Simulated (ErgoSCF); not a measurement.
# One shape, several levels: HF (hydrogen fluoride)

Aim: a comparison of 5 runs (HF/pcseg-1, HF/pcseg-2, B3LYP/6-31G*, UHSE(Ergo)/6-311+G*, BHandH/aug-cc-pVDZ) of HF (hydrogen fluoride). 

The results are computed with ErgoSCF 3.8.

4 further runs of the same task are left out: 2 that didn't finish, 2 set aside as unsound or not needed.

## (1) The molecule

HF: 2 atoms, total charge 0, spin state singlet. SMILES: `F`. The shape is that of a PBE0-D4/def2-TZVP optimisation.

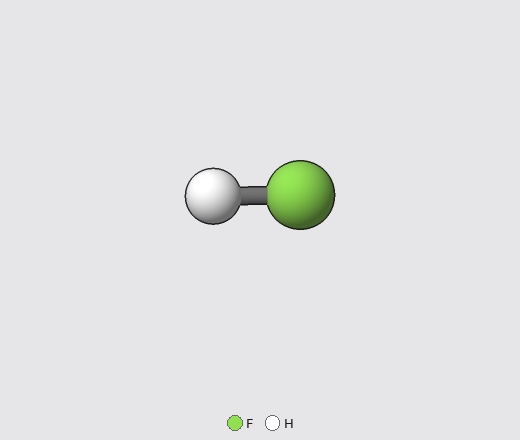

Viewed from a chosen angle; fluorine green, hydrogen white.

## (2) A single-point energy at HF/pcseg-1 (run 1)

job.ego reads:

```
set_nthreads(1)
molecule_inline Angstrom
F  -0.390000 0.144600 -0.196400
H  0.390000 -0.144600 0.196400
EOF
scf.max_number_of_iterations = 120
scf.use_diagonalization = 1
tmpdir = "."
scf.output_mulliken_pop = 1
basis = "pcseg-1"
run "HF"
```

The basis set pcseg-1 is read from a file made from the Basis Set Exchange's data (not shown).

The run is started by

```sh
$ ergo < job.ego
```

Output:

```text
[...]
INSC SCF_general constructor, number of basis functions: 19
[...]
INSC Energy   1 =        -43.81784936498
[...]
INDE E_LUMO =          0.15546985546
[...]
INSC Energy  11 =        -99.98837648143  ( diff     -0.000000000001904 )
[...]
RESC CONVERGED after  11 iterations.
RESC FINAL ENERGY:        -99.98837648143
[...]
INSC SCF: dipole_moment_x [atomic units] =       0.66960651
INSC SCF: dipole_moment_y [atomic units] =      -0.24826949
INSC SCF: dipole_moment_z [atomic units] =       0.33720697
[...]
```

It took 0.54 s on 1 thread of Arm Neoverse V2, shared host; peak memory 0.26 GiB.

## (3) A single-point energy at HF/pcseg-2 (run 2)

job.ego reads:

```
set_nthreads("env")
molecule_inline Angstrom
F  -0.390000 0.144600 -0.196400
H  0.390000 -0.144600 0.196400
EOF
scf.use_diagonalization = 1
scf.max_number_of_iterations = 120
basis = "pcseg-2"
scf.output_mulliken_pop = 1
tmpdir = "."
run "HF"
```

The basis set pcseg-2 is read from a file made from the Basis Set Exchange's data (not shown).

The run is started by

```sh
$ ergo < job.ego
```

Output:

```text
[...]
INSC SCF_general constructor, number of basis functions: 44
[...]
INSC Energy   1 =        -18.32407103553
[...]
INDE E_LUMO =          0.09658986147
[...]
INSC Energy  12 =       -100.06067158167  ( diff     -0.000000000000554 )
[...]
RESC CONVERGED after  12 iterations.
RESC FINAL ENERGY:       -100.06067158167
[...]
INSC SCF: dipole_moment_x [atomic units] =       0.65998473
INSC SCF: dipole_moment_y [atomic units] =      -0.24470203
INSC SCF: dipole_moment_z [atomic units] =       0.33236154
[...]
```

It took 3.3 s on 1 thread of Arm Neoverse V2, shared host; peak memory 0.26 GiB.

Run 3 isn't shown in full; the table further down has it.

## (4) A single-point energy at UHSE(Ergo)/6-311+G(d) (run 4)

molecule.xyz reads:

```xyz
2
FH
F     -0.390000     0.144600    -0.196400
H      0.390000    -0.144600     0.196400
```

The run is started by

```sh
$ ergo -m molecule.xyz -e 'set_nthreads("env")' -e 'XC.type = "GC2"' -e 'scf.use_diis_always = 1' -e 'charge = 0' -e 'scf.output_mulliken_pop = 1' -e 'basis = "6-311+Gs"' -e 'scf.starting_guess_disturbance = 0.02' -e 'scf.force_unrestricted = 1' -e 'tmpdir = "."' -e 'scf.max_number_of_iterations = 68' -e 'run "HSE"'
```

Output:

```text
[...]
INSC SCF_general constructor, number of basis functions: 25
[...]
INSC Energy   1 =        -52.50053334562
[...]
INDE PURIFICATION CONVERGED after 29 iterations
[...]
INDE PURIFICATION CONVERGED after 29 iterations
[...]
INDE PURIFICATION CONVERGED after 35 iterations
[...]
INDE E(LUMO) - E(HOMO) <=          0.46422716250 =         12.63226468506 eV
[...]
INSC Energy  10 =       -100.47346523492  ( diff     -0.000000000111186 )
[...]
RESC CONVERGED after  10 iterations.
RESC FINAL ENERGY:       -100.47346523492
RESC FINAL <S2> =          0.00000000000
[...]
INSC SCF: dipole_moment_x [atomic units] =       0.71635373
INSC SCF: dipole_moment_y [atomic units] =      -0.26560198
INSC SCF: dipole_moment_z [atomic units] =       0.36074761
[...]
```

It took 1.2 s on 1 thread of Arm Neoverse V2, shared host; peak memory 0.26 GiB.

## (5) The energy at BHandH/aug-cc-pVDZ (run 5)

geom.xyz reads:

```xyz
2
FH
F     -0.390000     0.144600    -0.196400
H      0.390000    -0.144600     0.196400
```

job.ego reads:

```
# single point, FH
set_nthreads(1)
molecule "geom.xyz"
XC.type = "HiCu"
tmpdir = "."
scf.max_number_of_iterations = 66
basis = "aug-cc-pVDZ"
scf.max_no_of_diis_matrices = 15
scf.use_diagonalization = 1
scf.output_mulliken_pop = 1
run "BHandH"
```

The run is started by

```sh
$ ergo job.ego
```

Output:

```text
[...]
INDF Weighted mixed functional:
[...]
INSC Energy   1 =        -35.37884764587
[...]
INDE E_LUMO =          0.00413302735
[...]
INSC Energy  12 =        -99.92953047145  ( diff     -0.000000000002615 )
[...]
RESC CONVERGED after  12 iterations.
RESC FINAL ENERGY:        -99.92953047145
[...]
INSC SCF: dipole_moment_x [atomic units] =       0.62828929
INSC SCF: dipole_moment_y [atomic units] =      -0.23294833
INSC SCF: dipole_moment_z [atomic units] =       0.31640083
[...]
```

Run time: 3.3 s. Hardware: 1 thread of Arm Neoverse V2, shared host; peak memory 0.26 GiB.

## (6) Overview of the runs

```
run                               level  integration grid  radint  energy (Eh)  dipole moment (D)  wall time
  1                          HF/pcseg-1                 –       –   -99.988376               2.01     0.54 s
  2                          HF/pcseg-2                 –       –  -100.060672               1.98      3.3 s
  3  B3LYP/6-31G* (spherical functions)             Turbo   1e-11  -100.417948               1.85     0.74 s
  4                 UHSE(Ergo)/6-311+G*               GC2       –  -100.473465               2.15      1.2 s
  5                  BHandH/aug-cc-pVDZ              HiCu       –   -99.929530               1.88      3.3 s
```

## (7) Summary of results

| quantity | value |
| --- | --- |
| run 5: total energy | -99.92953 Eh |
| run 5: dipole moment | 1.88 D |

What this shows: The dipole moment (its size) runs from 1.85 D (B3LYP/6-31G*) to 2.15 D (UHSE(Ergo)/6-311+G*). The two ends differ in method and basis. Totals of different functionals can't be ranked against each other. All runs together took 9.1 s, the longest 3.3 s.
